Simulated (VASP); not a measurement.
Single-point calculation of Li2S

- system: Li2S (P1, 3 atoms in the cell)
- method: DFT, r2SCAN, plane waves, PAW (VASP 6.6.1)

The structure was built on a prototype by a generator. It belongs to a series of runs on one base structure; here: strained and displaced.

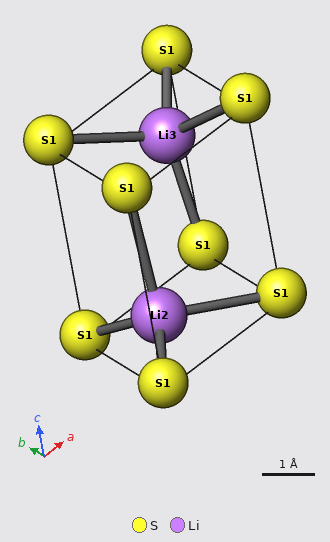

Fig. 1: The structure as given in the input (ball-and-stick view of the reduced cell, seen slightly off an axis; atoms are numbered from 1 in the order of the input).

INCAR
```
ENCUT = 520.000000
SIGMA = 0.020000
EDIFF = 1.00e-07
ALGO = Normal
METAGGA = R2SCAN
PREC = Accurate
IBRION = -1
ISIF = 2
ISMEAR = -1
NBANDS = 13
NELM = 120
NSW = 0
LASPH = .TRUE.
LCHARG = .TRUE.
LELF = .TRUE.
LWAVE = .FALSE.
LREAL = .FALSE.
```

KPOINTS
```
KPOINTS created by Atomic Simulation Environment
0
Gamma
6 6 6
0 0 0
```

POSCAR
```
S  Li
 1.0000000000000000
    -0.0364000000000000    2.8296999999999999    2.8776000000000002
     2.7368999999999999    0.0971000000000000    2.7440000000000002
     2.8372000000000002    2.7965000000000000   -0.0032000000000000
 S   Li
   1   2
Cartesian
  5.5098228799999998  3.0130173800000000  2.8944015200000002
  1.4164843600000001  1.2428046399999999  1.5698376800000002
  4.0048150400000004  4.3874946599999998  3.9826351999999998
```

Run on 1 CPU thread, shared host.

Launched with:
```bash
mpirun -np 1 vasp_std
```

OSZICAR
```
N       E                     dE             d eps       ncg     rms          rms(c)
DAV:   1     0.434874829506E+02    0.43487E+02   -0.55232E+03  2912   0.938E+02
DAV:   2    -0.108164320134E+02   -0.54304E+02   -0.51458E+02  3575   0.202E+02
DAV:   3    -0.188463068302E+02   -0.80299E+01   -0.79654E+01  5665   0.510E+01
DAV:   4    -0.189987576366E+02   -0.15245E+00   -0.15240E+00  3630   0.105E+01
DAV:   5    -0.190020224992E+02   -0.32649E-02   -0.32648E-02  4754   0.127E+00    0.435E+00
DAV:   6    -0.167379494878E+02    0.22641E+01   -0.87094E-01  3940   0.609E+00    0.432E+00
DAV:   7    -0.167472308543E+02   -0.92814E-02   -0.28684E-01  3377   0.287E+00    0.237E+00
DAV:   8    -0.167556872835E+02   -0.84564E-02   -0.20278E-02  3667   0.104E+00    0.448E-01
DAV:   9    -0.167563606471E+02   -0.67336E-03   -0.29393E-03  3667   0.425E-01    0.274E-01
DAV:  10    -0.167563315691E+02    0.29078E-04   -0.25285E-04  4338   0.126E-01    0.648E-02
DAV:  11    -0.167562848784E+02    0.46691E-04   -0.12822E-04  3312   0.122E-01    0.851E-03
DAV:  12    -0.167562879159E+02   -0.30375E-05   -0.37243E-06  4002   0.184E-02    0.191E-02
DAV:  13    -0.167562764686E+02    0.11447E-04   -0.27106E-06  3455   0.233E-02    0.389E-03
DAV:  14    -0.167562767548E+02   -0.28616E-06   -0.27007E-07  3892   0.570E-03    0.215E-03
DAV:  15    -0.167562761085E+02    0.64633E-06   -0.25847E-07  2997   0.571E-03    0.874E-04
DAV:  16    -0.167562749884E+02    0.11201E-05   -0.25849E-07  2812   0.558E-03    0.650E-04
DAV:  17    -0.167562744256E+02    0.56276E-06   -0.14536E-08  1836   0.141E-03    0.287E-04
DAV:  18    -0.167562744127E+02    0.12924E-07   -0.56906E-10  1751   0.293E-04
   1 F= -.16756274E+02 E0= -.16756274E+02  d E =-.158705E-10
```

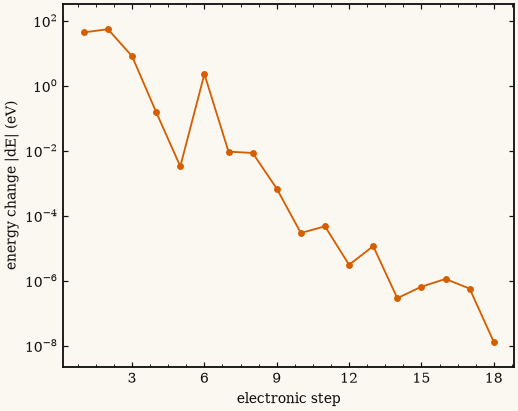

Fig. 2: Convergence of the self-consistent field: energy change |dE| against the electronic step. It takes 18 electronic steps. The density is held fixed in the first few steps, and dE rises again when its update begins.

Parts of OUTCAR
```
k-points           NKPTS =    112   k-points in BZ     NKDIM =    112   number of bands    NBANDS=     13

   NELECT =      12.0000    total number of electrons

   dimension x,y,z NGX =    30 NGY =   30 NGZ =   30
   dimension x,y,z NGXF=    60 NGYF=   60 NGZF=   60

  energy-cutoff  :      520.00
  volume of cell :       43.57
      direct lattice vectors                 reciprocal lattice vectors
    -0.036400000  2.829700000  2.877600000    -0.176145369  0.178902767  0.169358892
     2.736900000  0.097100000  2.744000000     0.184921911 -0.187399701  0.186619436
     2.837200000  2.796500000 -0.003200000     0.171815710  0.183070034 -0.177849313

 k-points in reciprocal lattice and weights: KPOINTS created by Atomic Simulation Env
   0.00000000  0.00000000  0.00000000       0.005
   0.16666667  0.00000000 -0.00000000       0.009
   0.33333333  0.00000000 -0.00000000       0.009
   0.50000000  0.00000000 -0.00000000       0.005
   0.00000000  0.16666667 -0.00000000       0.009
   0.16666667  0.16666667  0.00000000       0.009
   0.33333333  0.16666667  0.00000000       0.009
   0.50000000  0.16666667 -0.00000000       0.009
  -0.33333333  0.16666667  0.00000000       0.009
  -0.16666667  0.16666667  0.00000000       0.009
  -0.00000000  0.33333333  0.00000000       0.009
   0.16666667  0.33333333 -0.00000000       0.009
   0.33333333  0.33333333  0.00000000       0.009
   0.50000000  0.33333333 -0.00000000       0.009
  -0.33333333  0.33333333  0.00000000       0.009
  -0.16666667  0.33333333  0.00000000       0.009
  -0.00000000  0.50000000  0.00000000       0.005
   0.16666667  0.50000000  0.00000000       0.009
   0.33333333  0.50000000  0.00000000       0.009
   0.50000000  0.50000000 -0.00000000       0.005
  -0.00000000  0.00000000  0.16666667       0.009
   0.16666667 -0.00000000  0.16666667       0.009
   0.33333333  0.00000000  0.16666667       0.009
   0.50000000 -0.00000000  0.16666667       0.009
  -0.33333333 -0.00000000  0.16666667       0.009
  -0.16666667 -0.00000000  0.16666667       0.009
  -0.00000000  0.16666667  0.16666667       0.009
   0.16666667  0.16666667  0.16666667       0.009
   0.33333333  0.16666667  0.16666667       0.009
   0.50000000  0.16666667  0.16666667       0.009
  -0.33333333  0.16666667  0.16666667       0.009
  -0.16666667  0.16666667  0.16666667       0.009
  -0.00000000  0.33333333  0.16666667       0.009
   0.16666667  0.33333333  0.16666667       0.009
   0.33333333  0.33333333  0.16666667       0.009
   0.50000000  0.33333333  0.16666667       0.009
  -0.33333333  0.33333333  0.16666667       0.009
  -0.16666667  0.33333333  0.16666667       0.009
  -0.00000000  0.50000000  0.16666667       0.009
   0.16666667  0.50000000  0.16666667       0.009
   0.33333333  0.50000000  0.16666667       0.009
   0.50000000  0.50000000  0.16666667       0.009
  -0.33333333  0.50000000  0.16666667       0.009
  -0.16666667  0.50000000  0.16666667       0.009
   0.00000000 -0.33333333  0.16666667       0.009
   0.16666667 -0.33333333  0.16666667       0.009
   0.33333333 -0.33333333  0.16666667       0.009
   0.50000000 -0.33333333  0.16666667       0.009
  -0.33333333 -0.33333333  0.16666667       0.009
  -0.16666667 -0.33333333  0.16666667       0.009
   0.00000000 -0.16666667  0.16666667       0.009
   0.16666667 -0.16666667  0.16666667       0.009
   0.33333333 -0.16666667  0.16666667       0.009
   0.50000000 -0.16666667  0.16666667       0.009
  -0.33333333 -0.16666667  0.16666667       0.009
  -0.16666667 -0.16666667  0.16666667       0.009
  -0.00000000 -0.00000000  0.33333333       0.009
   0.16666667 -0.00000000  0.33333333       0.009
   0.33333333 -0.00000000  0.33333333       0.009
   0.50000000 -0.00000000  0.33333333       0.009
  -0.33333333 -0.00000000  0.33333333       0.009
  -0.16666667  0.00000000  0.33333333       0.009
  -0.00000000  0.16666667  0.33333333       0.009
   0.16666667  0.16666667  0.33333333       0.009
   0.33333333  0.16666667  0.33333333       0.009
   0.50000000  0.16666667  0.33333333       0.009
  -0.33333333  0.16666667  0.33333333       0.009
  -0.16666667  0.16666667  0.33333333       0.009
  -0.00000000  0.33333333  0.33333333       0.009
   0.16666667  0.33333333  0.33333333       0.009
   0.33333333  0.33333333  0.33333333       0.009
   0.50000000  0.33333333  0.33333333       0.009
  -0.33333333  0.33333333  0.33333333       0.009
  -0.16666667  0.33333333  0.33333333       0.009
  -0.00000000  0.50000000  0.33333333       0.009
   0.16666667  0.50000000  0.33333333       0.009
   0.33333333  0.50000000  0.33333333       0.009
   0.50000000  0.50000000  0.33333333       0.009
  -0.33333333  0.50000000  0.33333333       0.009
  -0.16666667  0.50000000  0.33333333       0.009
  -0.00000000 -0.33333333  0.33333333       0.009
   0.16666667 -0.33333333  0.33333333       0.009
   0.33333333 -0.33333333  0.33333333       0.009
   0.50000000 -0.33333333  0.33333333       0.009
  -0.33333333 -0.33333333  0.33333333       0.009
  -0.16666667 -0.33333333  0.33333333       0.009
   0.00000000 -0.16666667  0.33333333       0.009
   0.16666667 -0.16666667  0.33333333       0.009
   0.33333333 -0.16666667  0.33333333       0.009
   0.50000000 -0.16666667  0.33333333       0.009
  -0.33333333 -0.16666667  0.33333333       0.009
  -0.16666667 -0.16666667  0.33333333       0.009
   0.00000000 -0.00000000  0.50000000       0.005
   0.16666667 -0.00000000  0.50000000       0.009
   0.33333333 -0.00000000  0.50000000       0.009
   0.50000000 -0.00000000  0.50000000       0.005
  -0.00000000  0.16666667  0.50000000       0.009
   0.16666667  0.16666667  0.50000000       0.009
   0.33333333  0.16666667  0.50000000       0.009
   0.50000000  0.16666667  0.50000000       0.009
  -0.33333333  0.16666667  0.50000000       0.009
  -0.16666667  0.16666667  0.50000000       0.009
  -0.00000000  0.33333333  0.50000000       0.009
   0.16666667  0.33333333  0.50000000       0.009
   0.33333333  0.33333333  0.50000000       0.009
   0.50000000  0.33333333  0.50000000       0.009
  -0.33333333  0.33333333  0.50000000       0.009
  -0.16666667  0.33333333  0.50000000       0.009
  -0.00000000  0.50000000  0.50000000       0.005
   0.16666667  0.50000000  0.50000000       0.009
   0.33333333  0.50000000  0.50000000       0.009
   0.50000000  0.50000000  0.50000000       0.005

 E-fermi :   2.1380

 k-point     1 :       0.0000    0.0000    0.0000
  band No.  band energies     occupation
      1     -43.9822      2.00000
      2     -43.9032      2.00000
      3     -10.1045      2.00000
      4       0.9815      2.00000
      5       1.5071      2.00000
      6       1.7519      2.00000
      7       6.4586      0.00000
      8       8.2170      0.00000
      9       8.5236      0.00000
     10       9.8424      0.00000
     11      13.2902      0.00000
     12      13.5286      0.00000
     13      14.4920      0.00000

 k-point     2 :       0.1667    0.0000   -0.0000
  band No.  band energies     occupation
      1     -43.9770      2.00000
      2     -43.9080      2.00000
      3     -10.0139      2.00000
      4       0.3506      2.00000
      5       1.0700      2.00000
      6       1.6571      2.00000
      7       7.2896      0.00000
      8       8.5443      0.00000
      9       8.9044      0.00000
     10      10.2605      0.00000
     11      12.2997      0.00000
     12      12.5397      0.00000
     13      15.2518      0.00000

 k-point     3 :       0.3333    0.0000   -0.0000
  band No.  band energies     occupation
      1     -43.9630      2.00000
      2     -43.9208      2.00000
      3      -9.8158      2.00000
      4      -0.9628      2.00000
      5       0.7860      2.00000
      6       1.5097      2.00000
      7       8.1630      0.00000
      8       8.4183      0.00000
      9      10.1133      0.00000
     10      10.4020      0.00000
     11      12.9093      0.00000
     12      13.2280      0.00000
     13      15.9652      0.00000

 k-point     4 :       0.5000    0.0000   -0.0000
  band No.  band energies     occupation
      1     -43.9503      2.00000
      2     -43.9329      2.00000
      3      -9.7068      2.00000
      4      -1.5191      2.00000
      5       0.6736      2.00000
      6       1.4460      2.00000
      7       8.1507      0.00000
      8       8.4882      0.00000
      9      10.1502      0.00000
     10      10.8395      0.00000
     11      14.9398      0.00000
     12      15.2868      0.00000
     13      15.4481      0.00000

 k-point     5 :       0.0000    0.1667   -0.0000
  band No.  band energies     occupation
      1     -43.9797      2.00000
      2     -43.9048      2.00000
      3     -10.0125      2.00000
      4       0.2759      2.00000
      5       1.3172      2.00000
      6       1.5069      2.00000
      7       6.8642      0.00000
      8       8.7651      0.00000
      9       9.1954      0.00000
     10      10.7218      0.00000
     11      11.4824      0.00000
     12      11.7974      0.00000
     13      15.8825      0.00000

 [... the levels of 106 k-points are left out ...]

 k-point   112 :       0.5000    0.5000    0.5000
  band No.  band energies     occupation
      1     -43.9546      2.00000
      2     -43.9285      2.00000
      3      -9.6488      2.00000
      4      -1.5189      2.00000
      5       0.5915      2.00000
      6       1.2975      2.00000
      7       7.8335      0.00000
      8       8.3620      0.00000
      9      10.1973      0.00000
     10      10.8223      0.00000
     11      14.9006      0.00000
     12      15.7009      0.00000
     13      15.8315      0.00000

  Total        2.1464764      2.2744552      2.0733637     -1.8670379     -1.2887649      1.8457769
  in kB       78.9389620     83.6455189     76.2501662    -68.6623137    -47.3957067     67.8804180
  external PRESSURE =      79.6115490 kB  Pullay stress =       0.0000000 kB

 POSITION                                       TOTAL-FORCE (eV/Angst)
 -----------------------------------------------------------------------------------
      5.50982      3.01302      2.89440         0.010776     -0.324677     -0.396599
      1.41648      1.24280      1.56984        -0.800979      1.272380     -1.061181
      4.00482      4.38749      3.98264         0.790203     -0.947703      1.457780
 -----------------------------------------------------------------------------------
    total drift:                                0.027687     -0.001473      0.035794

  FREE ENERGIE OF THE ION-ELECTRON SYSTEM (eV)
  ---------------------------------------------------
  free  energy   TOTEN  =       -16.7562744127 eV

  energy  without entropy=      -16.7562744127  energy(sigma->0) =      -16.75627441
```

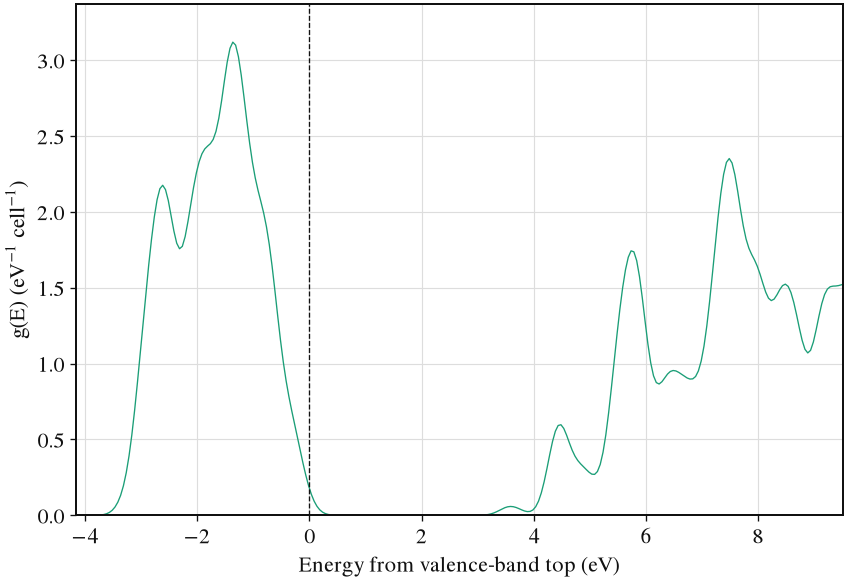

Fig. 3: Density of states (the curve is built from the levels of the k mesh with Gaussians 0.4 eV wide, which also blur the band edges), with energies from the valence-band top. There is a gap of 3.51 eV on the k-point mesh. Small ripples come from the finite k-point mesh.

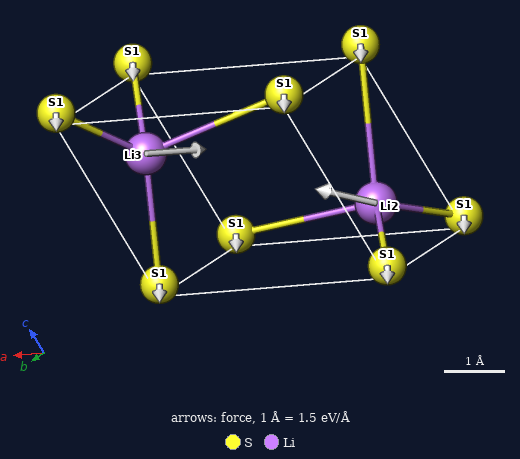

Fig. 4: Forces on the atoms as white arrows (ball-and-stick view of the reduced cell, seen at an oblique angle; atoms are numbered from 1 in the order of the input). The largest act on Li3 (1.91 eV/Å); Li2 (1.84 eV/Å). The geometry is not a stationary point of this energy.

Key numbers

```tsv
quantity	value
outcome	converged
space group (tolerance 0.01 Å)	P1 (1)
electrons treated	12
free energy	−16.7563 eV
Fermi energy	2.138 eV
band gap	3.51 eV
pressure	7.96 GPa
largest force (length of the vector)	1.910 eV/Å
wall time	4.3 min
peak memory	0.19 GiB
```

Notes

The cell is under a pressure of 8.0 GPa at this level, so it is not at its equilibrium volume.

Hardware used: one MPI rank of Intel Xeon Platinum 8488C. The machine was shared with other jobs.
